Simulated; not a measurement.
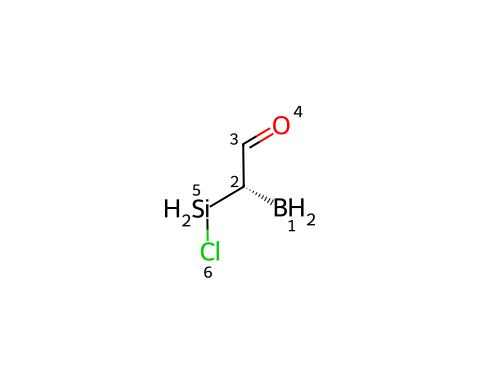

A structural formula, with wedges where it has stereocentres; small numbers name the atoms. The configuration is that of a computed structure (PBE0-D4/def2-TZVP).

Give the R/S and E/Z labels.

C2: S.

Write the isomeric SMILES.

B[C@@H](C=O)[SiH2]Cl

Cost: the PBE0-D4/def2-TZVP relaxation behind this (12 atoms in its input) took 72 s of wall time on 4 threads of Arm Neoverse V1. The host was shared with other jobs. The program was a development build.
